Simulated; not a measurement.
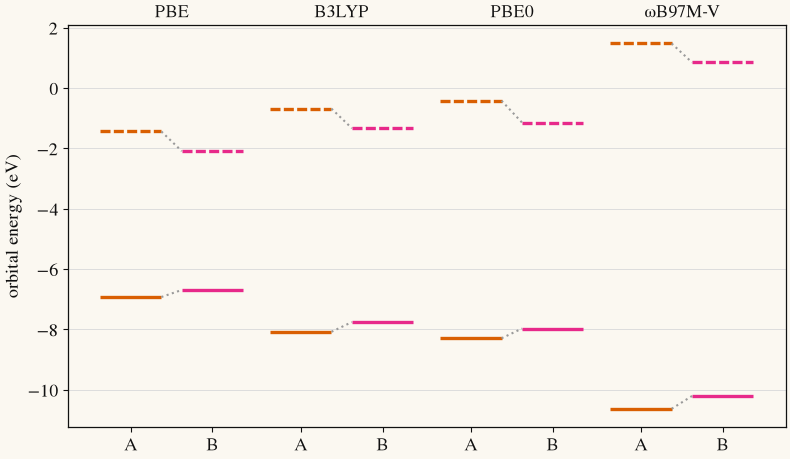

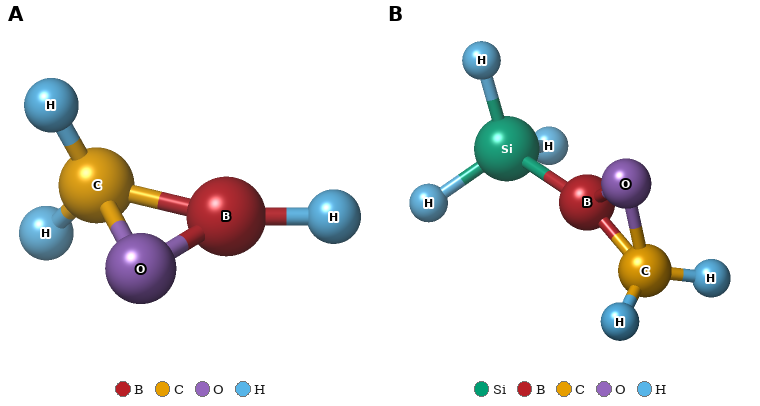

One change: A, CH₃BO (SMILES B1CO1), becomes B, CH₅BOSi (SMILES [SiH3]B1CO1). H on B is replaced by SiH₃. HOMO (solid) and LUMO (dashed) computed in def2-TZVPP at PBE0-D4/def2-TZVP geometries, both minima by their frequencies, gas phase. Empty levels above zero depend strongly on the basis.

What does the change do to HOMO and LUMO?

PBE: the HOMO rises by 0.23 eV, the LUMO falls by 0.65 eV, and the separation goes from 5.49 to 4.60 eV. B3LYP: the HOMO rises by 0.32 eV, the LUMO falls by 0.65 eV, and the separation goes from 7.39 to 6.42 eV. PBE0: the HOMO rises by 0.32 eV, the LUMO falls by 0.72 eV, and the separation goes from 7.87 to 6.83 eV. ωB97M-V: the HOMO rises by 0.43 eV, the LUMO falls by 0.63 eV, and the separation goes from 12.11 to 11.05 eV.

Do the functionals agree on the effect?

They agree on the direction for both levels; the HOMO shift lies between 0.23 and 0.43 eV and the LUMO shift between −0.72 and −0.63 eV, while the separations themselves differ by up to 6.6 eV between functionals.
